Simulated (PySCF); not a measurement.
```yaml
atoms:
  - { symbol: Sn, position_ang: [0.0000, 0.0000, -1.8033] }
  - { symbol: At, position_ang: [0.0000, 0.0000, 1.0297] }
```

Core potentials replace the inner electrons of Sn and At.

All numbers below come from PySCF, PBE0/def2-SVPD, non-relativistic Hamiltonian with scalar-relativistic core potentials where named, at a bond length of 2.833 Å.

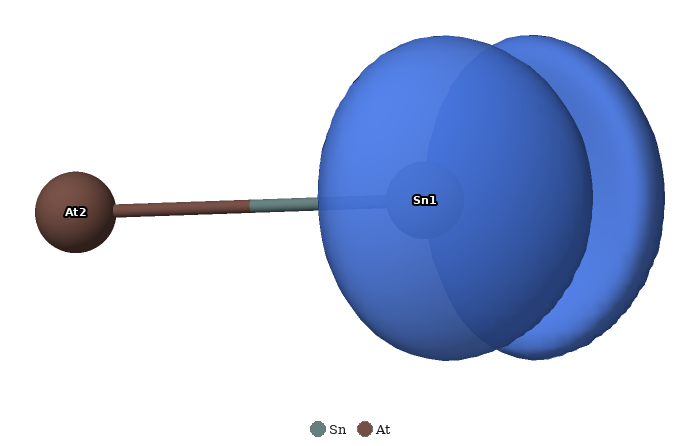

SnAt (doublet). Isosurface of the ELF at 0.85 (blue), seen from one side. Core shells and regions of very low density are left out.

What do the ELF domains correspond to?

Answer. The surface consists of two lobes on Sn, pointing away from the bonds (non-bonding electrons). Along the contacts the grid gives the following. Sn–At (2.83 Å): the ELF peaks at about 0.60 in the valence shell of At, 1.3 Å from its nucleus, and drops to about 0.20 between the two atoms.
